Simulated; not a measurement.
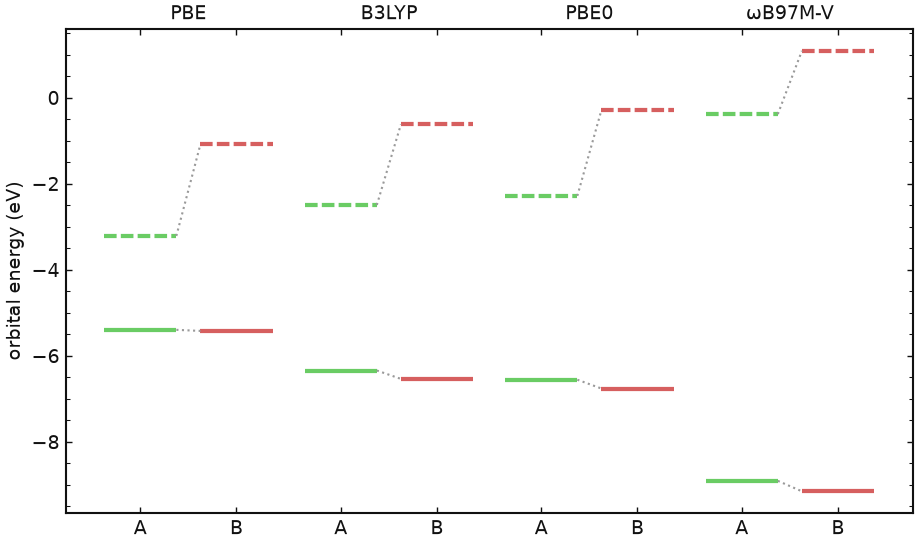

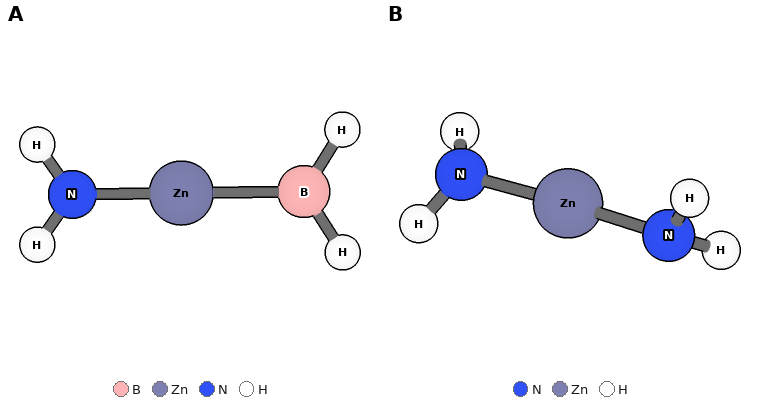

One change: A, ZnBNH₄ (SMILES [BH2][Zn][NH2]), becomes B, ZnN₂H₄ (SMILES [NH2][Zn][NH2]). BH₂ on Zn is replaced by NH₂. HOMO (solid) and LUMO (dashed) computed in def2-TZVPP at PBE0-D4/def2-TZVP geometries, both minima by their frequencies, gas phase. Empty levels above zero depend strongly on the basis.

What does the change do to HOMO and LUMO?

PBE: the HOMO falls by 0.03 eV, the LUMO rises by 2.13 eV, and the separation goes from 2.18 to 4.34 eV. B3LYP: the HOMO falls by 0.19 eV, the LUMO rises by 1.87 eV, and the separation goes from 3.85 to 5.92 eV. PBE0: the HOMO falls by 0.20 eV, the LUMO rises by 1.99 eV, and the separation goes from 4.27 to 6.47 eV. ωB97M-V: the HOMO falls by 0.24 eV, the LUMO rises by 1.47 eV, and the separation goes from 8.52 to 10.24 eV.

Do the functionals agree on the effect?

They agree on the direction for both levels; the HOMO shift lies between −0.24 and −0.03 eV and the LUMO shift between 1.47 and 2.13 eV, while the separations themselves differ by up to 6.3 eV between functionals.
